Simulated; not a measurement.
# Image charges in a defect calculation: V_Li in LiF

A Li vacancy (V_Li) in LiF (Fm3̄m), in a supercell of 64 atoms. The energies are r²SCAN results of an electronic-structure code. The same total energies are turned into formation energies twice: with the image charges screened by the host's static dielectric constant, and with no image correction.

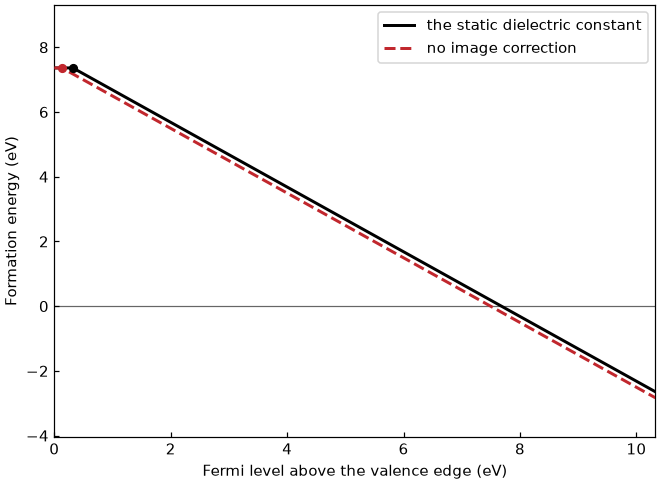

```
charge state  static dielectric constant (eV)  no image correction (eV)  difference (eV)
           0                             7.36                      7.36             0.00
          −1                             7.68                      7.49            −0.19
```

A very large dielectric constant was given, which removes the image correction; the state −1 shifts down by 0.19 eV, while the neutral one stays. ε(0/−1) moves from 0.32 to 0.13 eV above the valence edge. Energies are for the Fermi level at the valence edge, with pure elements as references.

Wall times in the study that this comes from, which may hold more runs than are used here, all on 4 threads of Arm Neoverse V2, shared host:

| run | level | formula | atoms | charge | k-mesh | cutoff | runs | wall time |
| --- | --- | --- | --- | --- | --- | --- | --- | --- |
| relaxation of atoms | r2SCAN, spin-polarised | Li31F32 | 63 | 0 | 1×1×1 | 500 eV | 1 | 1.9 min |
| relaxation of atoms | r2SCAN | Li31F32 | 63 | -1 | 1×1×1 | 500 eV | 1 | 27 s |
| SCF | r2SCAN | LiF | 8 | 0 | 2×2×2 | 500 eV | 1 | 0.47 s |
| SCF and fields at the nuclei, from a saved state | r2SCAN, spin-polarised | Li31F32 | 63 | 0 | 1×1×1 | 500 eV | 1 | 20 s |
| SCF, from a saved state | r2SCAN | Li31F32 | 63 | -1 | 1×1×1 | 500 eV | 9 | 3.4 to 9.3 s each |
| SCF, from a saved state | r2SCAN, spin-polarised | Li31F32 | 63 | 0 | 1×1×1 | 500 eV | 11 | 6.8 to 47 s each |
| SCF and bands | r2SCAN | LiF | 8 | 0 | 2×2×2 | 500 eV | 1 | 2.2 s |
| place-levels (post-processing) | r2SCAN | Li31F32 | 63 | 0 | – | – | 1 | 0.19 s |
| SCF | r2SCAN, spin-polarised | Li31F32 | 63 | 0 | 1×1×1 | 500 eV | 6 | 26 to 60 s each |
| place-levels (post-processing) (altered settings) | r2SCAN | Li31F32 | 63 | 0 | – | – | 1 | 0.18 s |

Each time is that of one step. Some steps read the files of earlier runs, which need not all be listed here.
